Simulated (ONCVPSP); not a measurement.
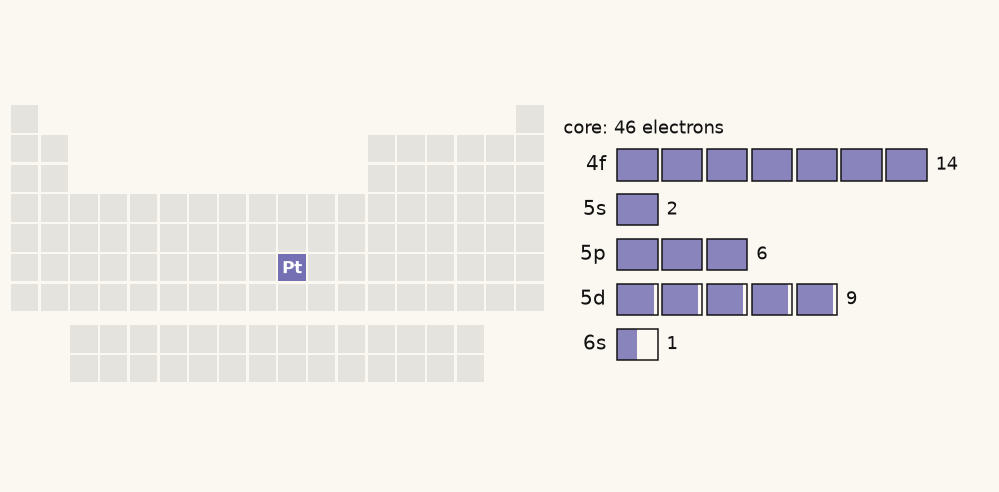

Fig. 1: Left, the place of platinum in the periodic table; right, the valence shells of the reference configuration: a box for each of the 2l + 1 orbitals, shaded by the share of the shell that is filled, with the electron count at the right.

# Run report: Pt, pseudopotential generation

- system: platinum (Pt, Z = 78), core [Kr] 4d10, reference valence 4f14 5s2 5p6 5d9 6s1, valence charge 32.
- method: ONCV potential, LDA (Perdew-Zunger), fully relativistic, made with ONCVPSP 4.0.1

### Input file
```
# ATOM AND REFERENCE CONFIGURATION
# atsym  z   nc   nv     iexc    psfile
  Pt 78.00    9    5        3      upf
#
#   n    l    f
    1    0    2.00
    2    0    2.00
    2    1    6.00
    3    0    2.00
    3    1    6.00
    3    2   10.00
    4    0    2.00
    4    1    6.00
    4    2   10.00
    4    3   14.00
    5    0    2.00
    5    1    6.00
    5    2    9.00
    6    0    1.00
#
# PSEUDOPOTENTIAL AND OPTIMIZATION
# lmax
    3
#
#   l,   rc,      ep,       ncon, nbas, qcut
    0    1.50    0.00    4    8    8.40
    1    0.50    0.00    3    7   18.90
    2    1.40    0.00    4    8    7.70
    3    0.50    0.00    5    9   28.60
#
# LOCAL POTENTIAL
# lloc, lpopt,  rc(5),   dvloc0
    3    5    0.50    0.00
#
# VANDERBILT-KLEINMAN-BYLANDER PROJECTORs
# l, nproj, debl
    0    2    1.50
    1    2    2.70
    2    2    1.80
    3    0    3.60
#
# MODEL CORE CHARGE
# icmod, fcfact, rcfact
    0    0.00    0.00
#
# LOG DERIVATIVE ANALYSIS
# epsh1, epsh2, depsh
   -5.00    5.00    0.04
#
# OUTPUT GRID
# rlmax, drl
    6.00    0.01
#
# TEST CONFIGURATIONS
# ncnf
    4
# nvcnf
#   n    l    f
    5
    4    3   14.00
    5    0    2.00
    5    1    6.00
    5    2    9.00
    6    0    0.00
#
    5
    4    3   14.00
    5    0    2.00
    5    1    6.00
    5    2    8.00
    6    0    0.00
#
    5
    4    3   14.00
    5    0    2.00
    5    1    6.00
    5    2    7.00
    6    0    0.00
#
    5
    4    3   14.00
    5    0    2.00
    5    1    5.00
    5    2    9.00
    6    0    1.00
#
```

Command:
```bash
oncvpspr.x < Pt.dat > Pt.out
```

### Log (extracts)
```
ONCVPSP  (Optimized Norm-Conservinng Vanderbilt PSeudopotential)
relativistic version 4.0.1

#   n    l    f        energy (Ha)
    1    0    2.00    -2.8756823D+03
    2    0    2.00    -5.0484004D+02
    2    1    6.00    -4.2047515D+02    -4.8395489D+02
    3    0    2.00    -1.1855913D+02
    3    1    6.00    -9.5223731D+01    -1.0917492D+02
    3    2   10.00    -7.6553755D+01    -7.9562743D+01
    4    0    2.00    -2.5451562D+01
    4    1    6.00    -1.8141388D+01    -2.1473200D+01
    4    2   10.00    -1.0998206D+01    -1.1617737D+01
    4    3   14.00    -2.5278184D+00    -2.6548986D+00
    5    0    2.00    -3.7469415D+00
    5    1    6.00    -1.9180196D+00    -2.4731979D+00
    5    2    9.00    -2.1610809D-01    -2.6529664D-01
    6    0    1.00    -2.1989179D-01

Reference configufation results
  iterations    30
  all-electron total energy (Ha)   -1.84364386D+04

Begin loop to  construct optimized pseudo wave functions
and semi-local pseudopoentials for all angular momenta

Calculating optimized projector #   1

 for l=   0

    Fraction of norm inside rc  0.946312
    Optimizing pswf for qcut=   8.39 a_B^-1,  ecut=  35.19 Ha
    Residual kinetic energy error=  4.70D-06 Ha

    Energy error per electron        Cutoff
         Ha          eV             Ha
         0.01000     0.27211       21.04
         0.00100     0.02721       26.32
         0.00010     0.00272       30.34
         0.00001     0.00027       34.33

Calculating optimized projector #   2

 for l=   0

    Fraction of norm inside rc  0.055021
    Optimizing pswf for qcut=   8.39 a_B^-1,  ecut=  35.19 Ha
    Residual kinetic energy error=  4.48D-06 Ha

    Energy error per electron        Cutoff
         Ha          eV             Ha
         0.01000     0.27211       17.20
         0.00100     0.02721       24.47
         0.00010     0.00272       29.52
         0.00001     0.00027       33.93

   Wellstate for l =  1  n =  6 kap= -2
     eigenvalue =   0.7820
     asymptotic potential =   1.2820
     half-point radius =  2.4912

Calculating optimized projector #   1

 for l=   1

    Fraction of norm inside rc  0.069157
    Optimizing pswf for qcut=  18.91 a_B^-1,  ecut= 178.75 Ha
    Residual kinetic energy error=  1.56D-03 Ha

    Energy error per electron        Cutoff
         Ha          eV             Ha
         0.01000     0.27211      142.43
         0.00100     0.02721      225.68
         0.00010     0.00272      681.85

Calculating optimized projector #   2

 for l=   1

    Fraction of norm inside rc  0.012282
    Optimizing pswf for qcut=  18.91 a_B^-1,  ecut= 178.75 Ha
    Residual kinetic energy error=  3.14D-04 Ha

    Energy error per electron        Cutoff
         Ha          eV             Ha
         0.01000     0.27211      100.09
         0.00100     0.02721      157.99
         0.00010     0.00272      277.02
         0.00001     0.00027      921.35

   Wellstate for l =  1  n =  6 kap=  1
     eigenvalue =   0.2268
qroots: ERROR - failed to find nroot roots
```

### What the run reported

```tsv
quantity	value
outcome	ended with an error
hardware	1 CPU thread, shared host
wall time	1.2 s
```

### What went wrong

The generator stopped with the message “qroots: ERROR - failed to find nroot roots”. The 5p radius (0.500 bohr) lies inside the outermost all-electron node (0.526 bohr). It was at work on the p channel when it stopped.
